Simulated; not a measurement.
# MoS2/WS2: short-period superlattices, part 3 of 5

How do the layer thicknesses change the gap of MoS2/WS2? The crystals are MoS2 2H layers and WS2 2H layers, on a common net of side 3.17 Å (+0.0 % and +0.0 % against typed lattice constants near PBE's). Layer spacings come from each crystal relaxed along the normal on that net, and the joins take the mean spacing. The stacks are then relaxed. The first steps treat the bulk crystals alone.

PBE+D3(BJ) DFT, plane waves, PAW files (the session's first sound run).

So far, gap on path (eV): step 3 (the bulk crystal and its band edges, crystal MoS2 2H layers) 0.757; step 5 (the bulk crystal and its band edges, crystal WS2 2H layers) 0.878.

### 7. Band edges of the superlattice, atomic layers of each crystal 6×6

This step: PBE DFT, plane waves, PAW files.

The band edges of this cell are searched, off the mesh as well. The next step's energy window follows from its gap.

input.yaml reads:

```yaml
crystal:
  lattice:
    - [3.17, 0.0, 0.0]
    - [-1.585, 2.74530053, 0.0]
    - [0.0, 0.0, 24.1896190063]
  atoms:
    - { symbol: S, position: [0.3333333333, 0.6666666667, 0.0] }
    - { symbol: Mo, position: [0.0, 0.0, 0.0644431242] }
    - { symbol: S, position: [0.3333333333, 0.6666666667, 0.1288862485] }
    - { symbol: S, position: [0.0, 0.0, 0.249388719] }
    - { symbol: Mo, position: [0.3333333333, 0.6666666667, 0.3138318432] }
    - { symbol: S, position: [0.0, 0.0, 0.3782749675] }
    - { symbol: S, position: [0.3333333333, 0.6666666667, 0.4989688941] }
    - { symbol: W, position: [0.0, 0.0, 0.5638318432] }
    - { symbol: S, position: [0.3333333333, 0.6666666667, 0.6286947923] }
    - { symbol: S, position: [0.0, 0.0, 0.7495801752] }
    - { symbol: W, position: [0.3333333333, 0.6666666667, 0.8144431242] }
    - { symbol: S, position: [0.0, 0.0, 0.8793060733] }
kpoints:
  mp_grid: { grid: [12, 12, 2] }
  band_path: { path: [VBM, CBM], npoints: 24 }
scf:
  occupations: { method: fixed }
  max_iter: 120
hamiltonian:
  xc: pbe
output:
  eigenvalues: true
  write_potential: true
  write_density: true
  volumetric_format: npy
  elf: true
```

On the command line:

```bash
dft run input.yaml --threads 8 --pin off --max-ram 20480MiB --backend cpu --events-out ev --progress --plain --runs-dir out
```

Numbers of over 12 decimals in the logs are rounded to 6 here.

Output:

```text
[...]
Crystal: 12 atoms, lattice volume = 210.513 Å³
Basis set: ecut = 420 eV, 4089 PW (Γ)
Bands: 64, of which v1, the nominal top of the filled ones, is band 52 counted from 1 (51 counted from 0)
Symmetry: 12 space group operations
[...]
k-points: 38 of 288
[...]
SCF iter   1: F=—  HF=-37908.204783 eV  |F-HF|=—  |Δ(HF+E_count)|=         —  Δρ=5.37e-3  dr2=5.09e-2  ethr=1.77e-3  ⟨swp⟩=5.0  Hψ=8874  notcnv=0  defer=303
[...]
SCF iter   9: F=-37908.221419 eV  HF=-37908.221419 eV  |F-HF|=3.77e-9  |Δ(HF+E_count)|=   8.06e-9  Δρ=1.71e-6  dr2=1.04e-8  ethr=9.62e-11  ⟨swp⟩=8.1  Hψ=9328  notcnv=0
SCF 1 converged in 9 iterations: F = -37908.221419 eV  dr2 = 1.04e-8
[...]
SCF converged after 9 iterations
Free energy (F): -37908.221419 eV
[...]
Internal energy: -37908.221419 eV  (E = F + TS)
E sigma→0 (E₀):  -37908.221419 eV
Fermi energy:    11.667274 eV
[...]
--- Band table (eV; the first three rows and the last of 38) ---
  k-point 0: bands = [... 48 lower, 10.4082, 11.3633, 11.3803, 11.6673, 13.5743, 13.5743, 13.5910, 13.5910, ... 8 higher]
  k-point 1: bands = [... 48 lower, 10.9283, 11.0400, 11.5423, 11.6383, 13.5746, 13.5746, 13.5905, 13.5905, ... 8 higher]
  k-point 2: bands = [... 48 lower, 10.5045, 11.2057, 11.2242, 11.4217, 13.4721, 13.4936, 13.6173, 13.6338, ... 8 higher]
  k-point 37: bands = [... 48 lower, 10.7226, 10.8028, 10.9425, 11.0424, 12.5116, 12.5116, 12.8630, 12.8630, ... 8 higher]
```

Wall time 15 s (8 threads of Arm Neoverse V1, shared host); peak memory 1.1 GiB; 1.8 min of CPU time.

This step gave:

* free energy: -37908.2214 eV
* gap on the k-mesh: 0.7782 eV
* gap on path: 0.7674 eV, by band count; negative where bands overlap
* edge places on path: 0, 0.7020 1/A along the path

The electronic bands at the labelled points (eV, zero at the Fermi level (highest filled level under fixed occupations); v1 is the highest filled band, c1 the lowest empty one):

```tsv
point	v4	v3	v2	v1	c1	c2	c3	c4
VBM	-1.26	-0.30	-0.29	0.00	1.91	1.91	1.92	1.92
CBM	-1.69	-1.66	-1.57	-1.54	0.77	1.15	1.21	1.61
```

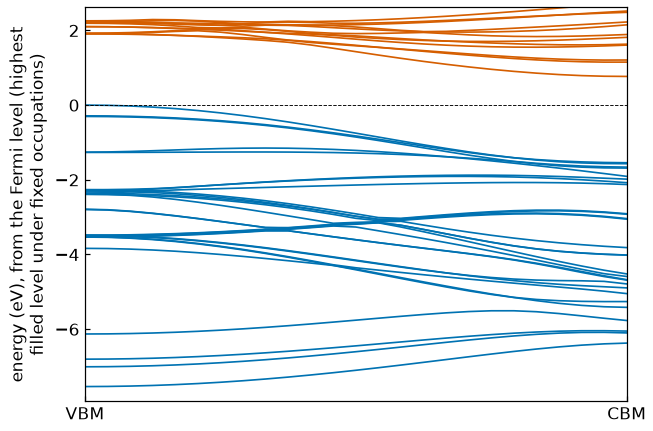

Electronic bands along the path; lines of filled and empty bands in two colours.

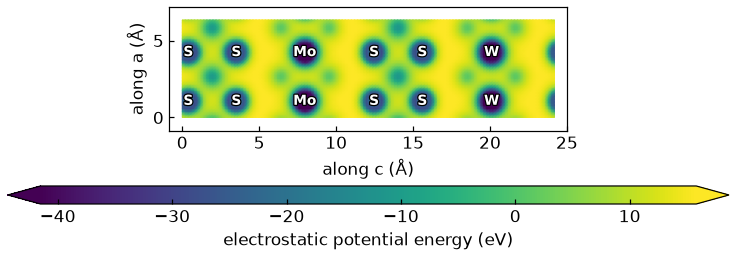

Electrostatic potential energy in the ca plane at fractional y = 0.667, with atoms of S and Mo and W within 0.2 Å of it. With pseudopotentials it is smooth inside the atoms' cores, unlike the true potential.

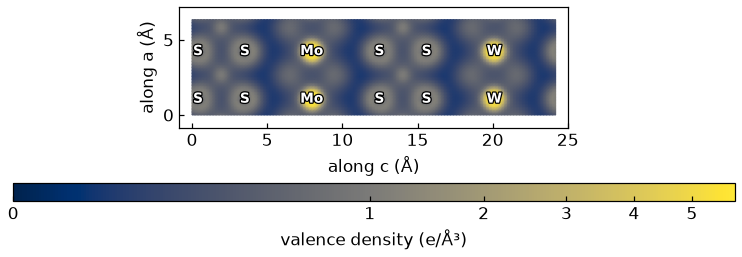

Valence density in the ca plane at fractional y = 0.667, with atoms of S and Mo and W within 0.2 Å of it. It is the smooth field of the valence electrons, not physical close to the nuclei. The colour scale is stretched toward low values.

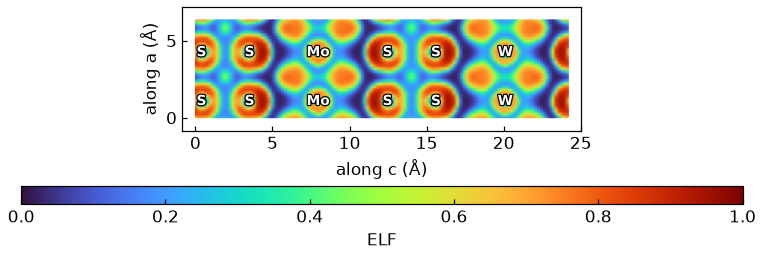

ELF in the ca plane at fractional y = 0.667, with atoms of S and Mo and W within 0.2 Å of it. It is the smooth field of the valence electrons, not physical close to the nuclei.

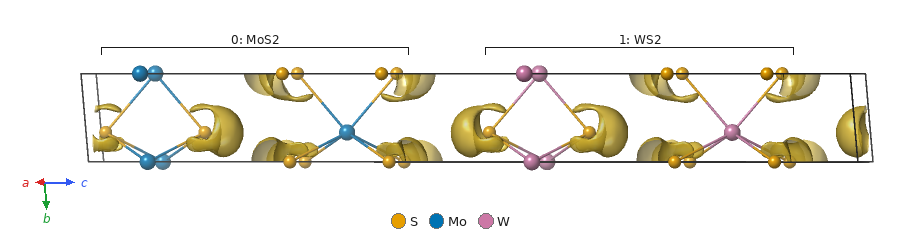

Surface of ELF = 0.85. Bonds to atoms that aren't drawn are left out.

The searched edges give 0.767 eV, against 0.778 eV on the mesh.

### 8. Minibands and complex bands along the stacking, atomic layers of each crystal 6×6, gap between the searched band edges 0.767401 eV

This step: PBE DFT, plane waves, PAW files; complex bands by layer matching along the plane's normal.

The whole cell is now the period, so open channels are minibands and Im kz is the decay through the stack.

Changes to input.yaml since step 7:

```diff
@@ -20,3 +20,2 @@
   mp_grid: { grid: [12, 12, 2] }
-  band_path: { path: [VBM, CBM], npoints: 24 }
 scf:
@@ -28,5 +27,6 @@
   eigenvalues: true
-  write_potential: true
-  write_density: true
-  volumetric_format: npy
-  elf: true
+  transmission:
+    leads: [[0, 0]]
+    kpoints: [[0.0, 0.0], [-0.3542, 0.1771]]
+    e_range: [-1.5, 2.27]
+    de: 0.05
```

Output:

```text
[...]
Crystal: 12 atoms, lattice volume = 210.513 Å³
Basis set: ecut = 420 eV, 4089 PW (Γ)
Bands: 64, of which v1, the nominal top of the filled ones, is band 52 counted from 1 (51 counted from 0)
Symmetry: 12 space group operations
[...]
k-points: 38 of 288
[...]
SCF iter   1: F=—  HF=-37908.204783 eV  |F-HF|=—  |Δ(HF+E_count)|=         —  Δρ=5.37e-3  dr2=5.09e-2  ethr=1.77e-3  ⟨swp⟩=5.0  Hψ=8874  notcnv=0  defer=303
[...]
SCF iter   9: F=-37908.221419 eV  HF=-37908.221419 eV  |F-HF|=3.77e-9  |Δ(HF+E_count)|=   8.06e-9  Δρ=1.71e-6  dr2=1.04e-8  ethr=9.62e-11  ⟨swp⟩=8.1  Hψ=9328  notcnv=0
SCF 1 converged in 9 iterations: F = -37908.221419 eV  dr2 = 1.04e-8
[...]
transmission: 34 of 68 steps passed
transmission: 68 of 68 steps passed
SCF converged after 9 iterations
Free energy (F): -37908.221419 eV
[...]
Internal energy: -37908.221419 eV  (E = F + TS)
E sigma→0 (E₀):  -37908.221419 eV
Fermi energy:    11.667274 eV
[...]
--- Band table (eV; the first three rows and the last of 38) ---
  k-point 0: bands = [... 48 lower, 10.4082, 11.3633, 11.3803, 11.6673, 13.5743, 13.5743, 13.5910, 13.5910, ... 8 higher]
  k-point 1: bands = [... 48 lower, 10.9283, 11.0400, 11.5423, 11.6383, 13.5746, 13.5746, 13.5905, 13.5905, ... 8 higher]
  k-point 2: bands = [... 48 lower, 10.5045, 11.2057, 11.2242, 11.4217, 13.4721, 13.4936, 13.6173, 13.6338, ... 8 higher]
  k-point 37: bands = [... 48 lower, 10.7226, 10.8028, 10.9425, 11.0424, 12.5116, 12.5116, 12.8630, 12.8630, ... 8 higher]
--- Transmission ---
  basis      : 85 plane waves across, 34 finite elements along
  points     : 2, as listed
  energies   : 76 from -1.500000 to 2.250000 eV about the Fermi level, 0.050000 eV apart; the leads are filled to 0.389112 eV, and channels, transmission and decay are at 0.400000 eV
  crystal 0  : S8W2Mo2, at the sites [0, 0], period 24.1896 Å: whole cells are its period
    offset         : up to 0.0000 Å between an atom of the period and one for which it stands
    channels       : 0.000000e0 a spin
    conductance    : none, the energies end too early or step too widely for 300 K: set another output.transmission.e_range or a lower de, or, where they end at an eighth of basis.ecutwfc, a higher one
    slowest decay  : 0.2020 /Å at (-0.3542, 0.1771)
```

Elapsed: 7.9 s, on 8 threads; peak memory 1.1 GiB.

This step gave:

* decay constant at the filling level, zone centre: 0.3816 Å⁻¹
* decay constant at the filling level, slowest listed point: 0.202 Å⁻¹

Lower lead, k parallel (0, 0); values up to 0.745 1/Å, a degenerate pair printed once or twice; energies at which all values exceed this have no row. Im kz of the slowest decaying states against energy, zero at the highest filled level on the SCF mesh:

```tsv
energy (eV)	decay 1 (Å⁻¹)	decay 2 (Å⁻¹)	decay 3 (Å⁻¹)	decay 4 (Å⁻¹)
-1.500	0.621	-	-	-
-1.000	0.668	-	-	-
-0.500	0.682	-	-	-
0.000	0.00378	0.676	-	-
0.500	0.478	0.575	0.653	-
1.000	0.558	0.618	-	-
1.500	0.571	0.577	-	-
2.000	0.242	0.463	0.574	-
```

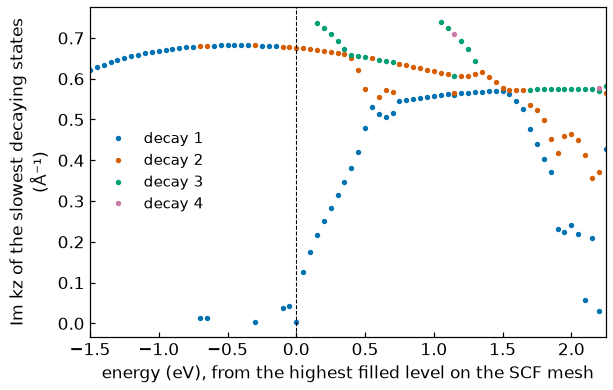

Im kz of the slowest decaying states, plotted against energy.

Lower lead, k parallel (-0.3542, 0.1771); values up to 0.745 1/Å, a degenerate pair printed once or twice; energies at which all values exceed this have no row. Im kz of the slowest decaying states against energy, zero at the highest filled level on the SCF mesh:

```tsv
energy (eV)	decay 1 (Å⁻¹)	decay 2 (Å⁻¹)	decay 3 (Å⁻¹)
-1.5000	0.232	0.421	-
-1.2500	0.260	0.532	0.597
-1.0000	0.275	0.590	-
-0.7500	0.281	0.613	-
-0.5000	0.281	0.637	-
-0.2500	0.273	0.601	0.728
0.0000	0.256	0.595	-
0.2500	0.228	0.591	-
0.5000	0.179	0.587	-
0.7500	0.0524	0.583	-
1.0000	0.581	0.600	-
1.2500	0.464	0.573	-
1.5000	0.00918	0.307	0.567
1.7500	0.0958	0.144	0.562
2.0000	0.0506	0.190	0.557
2.2500	0.0801	0.146	0.557
```

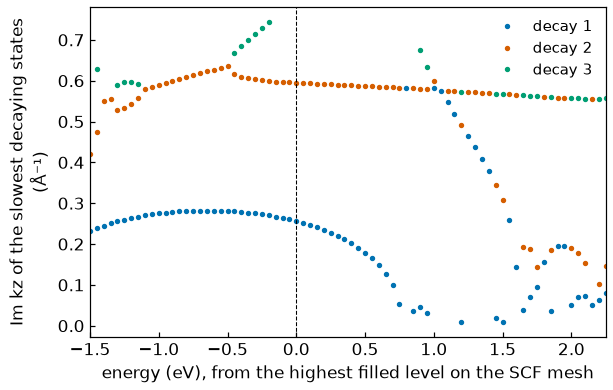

Im kz of the slowest decaying states against energy.

At the listed wavevectors the last open channel is at -0.15 eV and the next at +0.80 eV on the grid. At +0.40 eV, the grid energy nearest the filling level (the middle of the gap on the SCF mesh), the slowest state at the listed wavevectors decays with κ = 0.202 Å⁻¹, its amplitude falling by e over 5.0 Å.

### 9. Relaxing the interfaces, stack MoS2 12 / WS2 12, atomic layers of each crystal 12×12

This step: PBE+D3(BJ) DFT, plane waves, PAW files.

System of this step: MoS2 (12) / WS2 (12). The cell holds 24 atoms: 16 S, 4 Mo and 4 W. Cell: a = 3.170 Å, b = 3.170 Å, c = 48.379 Å, α = 90.0°, β = 90.0°, γ = 120.0°. Regions: 0: MoS2, 12 atoms (8 S and 4 Mo); 1: WS2, 12 atoms (8 S and 4 W). The structure's axis is c.

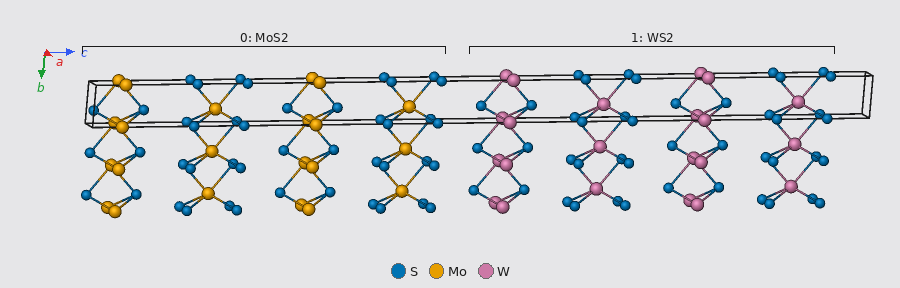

The cell of this step (sulfur blue, molybdenum orange, tungsten pink). Bonds to atoms that aren't drawn are left out. 1×3×1 cells are drawn. Some periodic images of atoms are drawn too.

The stack is relaxed at a fixed cell, since the spacings at the joins were only estimated. The total length stays as laid.

input.yaml reads:

```yaml
crystal:
  lattice:
    - [3.17, 0.0, 0.0]
    - [-1.585, 2.74530053, 0.0]
    - [0.0, 0.0, 48.3792380126]
  atoms:
    - { symbol: S, position: [0.3333333333, 0.6666666667, 0.0] }
    - { symbol: Mo, position: [0.0, 0.0, 0.0322215621] }
    - { symbol: S, position: [0.3333333333, 0.6666666667, 0.0644431242] }
    - { symbol: S, position: [0.0, 0.0, 0.1246943595] }
    - { symbol: Mo, position: [0.3333333333, 0.6666666667, 0.1569159216] }
    - { symbol: S, position: [0.0, 0.0, 0.1891374837] }
    - { symbol: S, position: [0.3333333333, 0.6666666667, 0.249388719] }
    - { symbol: Mo, position: [0.0, 0.0, 0.2816102811] }
    - { symbol: S, position: [0.3333333333, 0.6666666667, 0.3138318432] }
    - { symbol: S, position: [0.0, 0.0, 0.3740830785] }
    - { symbol: Mo, position: [0.3333333333, 0.6666666667, 0.4063046406] }
    - { symbol: S, position: [0.0, 0.0, 0.4385262027] }
    - { symbol: S, position: [0.3333333333, 0.6666666667, 0.4988731661] }
    - { symbol: W, position: [0.0, 0.0, 0.5313046406] }
    - { symbol: S, position: [0.3333333333, 0.6666666667, 0.5637361151] }
    - { symbol: S, position: [0.0, 0.0, 0.6241788066] }
    - { symbol: W, position: [0.3333333333, 0.6666666667, 0.6566102811] }
    - { symbol: S, position: [0.0, 0.0, 0.6890417556] }
    - { symbol: S, position: [0.3333333333, 0.6666666667, 0.7494844471] }
    - { symbol: W, position: [0.0, 0.0, 0.7819159216] }
    - { symbol: S, position: [0.3333333333, 0.6666666667, 0.8143473962] }
    - { symbol: S, position: [0.0, 0.0, 0.8747900876] }
    - { symbol: W, position: [0.3333333333, 0.6666666667, 0.9072215621] }
    - { symbol: S, position: [0.0, 0.0, 0.9396530367] }
kpoints:
  mp_grid: { grid: [12, 12, 2] }
scf:
  occupations: { method: fixed }
  max_iter: 120
hamiltonian:
  xc: pbe
  dispersion: d3bj
output:
  eigenvalues: false
  forces: true
relax:
  f_tol: 0.02
  max_steps: 40
```

Output:

```text
[...]
Crystal: 24 atoms, lattice volume = 421.025 Å³
Basis set: ecut = 420 eV, 8189 PW (Γ), exchange–correlation on 48×48×648 points (8 copies of the dense FFT grid, shifted against one another)
Bands: 128, of which v1, the nominal top of the filled ones, is band 104 counted from 1 (103 counted from 0)
Symmetry: 12 space group operations
[...]
k-points: 38 of 288
[...]
SCF iter   1: F=—  HF=-75826.771968 eV  |F-HF|=—  |Δ(HF+E_count)|=         —  Δρ=5.35e-3  dr2=7.03e-2  ethr=1.77e-3  ⟨swp⟩=5.0  Hψ=16372  notcnv=0  defer=640
[...]
SCF iter   7: F=-75826.810331 eV  HF=-75826.810332 eV  |F-HF|=6.90e-7  |Δ(HF+E_count)|=   1.59e-6  Δρ=1.42e-5  dr2=1.75e-6  ethr=4.81e-9  ⟨swp⟩=4.2  Hψ=14972  notcnv=0
SCF 1 converged in 7 iterations: F = -75826.810331 eV  dr2 = 1.75e-6
[...]
relax step   1: F+E_penalty+E_count = -75826.81033120 eV  Δ(F+E_penalty+E_count) = +0.000e0 eV  max|allowed force component| = 4.498e-3 eV/Å  Δτ_max = 0.0000 Å  (7 SCF iters, dr2 threshold 1.00e-5 eV, accepted)
[...]
SCF iter   4: F=-75826.810332 eV  HF=-75826.810332 eV  |F-HF|=4.37e-8  |Δ(HF+E_count)|=   5.43e-8  Δρ=2.20e-6  dr2=5.32e-8  ethr=4.81e-11  ⟨swp⟩=4.1  Hψ=15276  notcnv=0
SCF 2 converged in 4 iterations: F = -75826.810332 eV  dr2 = 5.32e-8
relax step   2: F+E_penalty+E_count = -75826.81033214 eV  Δ(F+E_penalty+E_count) = -9.434e-7 eV  max|allowed force component| = 4.266e-3 eV/Å  Δτ_max = 0.0000 Å  (4 SCF iters, accepted)
SCF converged after 4 iterations
Free energy (F): -75826.810332 eV
[...]
Internal energy: -75826.810332 eV  (E = F + TS)
E sigma→0 (E₀):  -75826.810332 eV
Fermi energy:    11.689339 eV
[...]
--- Forces (eV/Å), atoms counted from 1 ---
  atom   1  S     -0.00000000     0.00000000     0.00274592
  atom   2  Mo     0.00000000     0.00000000    -0.00303099
  atom   3  S      0.00000000    -0.00000000     0.00043682
  atom   4  S      0.00000000    -0.00000000    -0.00094928
  atom   5  Mo    -0.00000000    -0.00000000    -0.00008018
  atom   6  S      0.00000000    -0.00000000     0.00086452
  atom   7  S      0.00000000     0.00000000    -0.00086452
  atom   8  Mo    -0.00000000     0.00000000     0.00008018
  atom   9  S      0.00000000    -0.00000000     0.00094928
  atom  10  S      0.00000000    -0.00000000    -0.00043682
  atom  11  Mo    -0.00000000     0.00000000     0.00303099
  atom  12  S      0.00000000     0.00000000    -0.00274592
  atom  13  S      0.00000000     0.00000000    -0.00426604
  atom  14  W      0.00000000     0.00000000     0.00260555
  atom  15  S      0.00000000    -0.00000000     0.00182216
  atom  16  S      0.00000000     0.00000000    -0.00104197
  atom  17  W     -0.00000000     0.00000000     0.00008728
  atom  18  S     -0.00000000     0.00000000     0.00112481
  atom  19  S      0.00000000     0.00000000    -0.00112481
  atom  20  W     -0.00000000    -0.00000000    -0.00008728
  atom  21  S      0.00000000    -0.00000000     0.00104197
  atom  22  S      0.00000000     0.00000000    -0.00182216
  atom  23  W      0.00000000    -0.00000000    -0.00260555
  atom  24  S      0.00000000     0.00000000     0.00426604
  max |Σ_I F_I| component: 4.63e-18 eV/Å
--- Relaxed structure (2 steps of the walk, 2 accepted, 0 SCFs on fresh bases) ---
  F+E_penalty+E_count = -75826.81033214 eV   max|allowed force component| = 4.266e-3 eV/Å
  atoms:
    - { symbol: S, position: [0.333333, 0.666667, 8.333344575737568e-12] }
    - { symbol: Mo, position: [9.251858539620032e-18, -5.0885221963063393e-17, 0.032222] }
    - { symbol: S, position: [0.333333, 0.666667, 0.064443] }
    - { symbol: S, position: [9.251858539620032e-18, -5.0885221963063393e-17, 0.124694] }
    - { symbol: Mo, position: [0.333333, 0.666667, 0.156916] }
    - { symbol: S, position: [9.251858539620032e-18, -5.0885221963063393e-17, 0.189137] }
    - { symbol: S, position: [0.333333, 0.666667, 0.249389] }
    - { symbol: Mo, position: [9.251858539620032e-18, -5.0885221963063393e-17, 0.281610] }
    - { symbol: S, position: [0.333333, 0.666667, 0.313832] }
    - { symbol: S, position: [9.251858539620032e-18, -5.0885221963063393e-17, 0.374083] }
    - { symbol: Mo, position: [0.333333, 0.666667, 0.406305] }
    - { symbol: S, position: [9.251858539620032e-18, -5.0885221963063393e-17, 0.438526] }
    - { symbol: S, position: [0.333333, 0.666667, 0.498873] }
    - { symbol: W, position: [9.251858539620032e-18, -5.0885221963063393e-17, 0.531305] }
    - { symbol: S, position: [0.333333, 0.666667, 0.563736] }
    - { symbol: S, position: [9.251858539620032e-18, -5.0885221963063393e-17, 0.624179] }
    - { symbol: W, position: [0.333333, 0.666667, 0.656610] }
    - { symbol: S, position: [9.251858539620032e-18, -5.0885221963063393e-17, 0.689042] }
    - { symbol: S, position: [0.333333, 0.666667, 0.749484] }
    - { symbol: W, position: [9.251858539620032e-18, -5.0885221963063393e-17, 0.781916] }
    - { symbol: S, position: [0.333333, 0.666667, 0.814347] }
    - { symbol: S, position: [9.251858539620032e-18, -5.0885221963063393e-17, 0.874790] }
    - { symbol: W, position: [0.333333, 0.666667, 0.907222] }
    - { symbol: S, position: [9.251858539620032e-18, -5.0885221963063393e-17, 0.939653] }
[...]
```

Run time: 23 s. Hardware: 8 threads; peak memory 3.2 GiB; 3 min of CPU time.

No atom moved by 0.005 Å in the relaxation.

This step gave:

| Quantity | Value |
| --- | --- |
| free energy | -75826.8103 eV |
| Fermi energy | 11.69 eV |

The largest force component on a free atom ends at 0.0043 eV/Å.

(Continued in part 4 of 5.)

[Logs are printed without paths, hosts, clocks, repeated set-up lines and the standing remarks that a program may print on its own settings, such as how far it seeks lower states.]

[Hosts, paths, dates, database ids (printed as entryN), source tags and the programs' standing remarks are cut or masked in the printed files.]
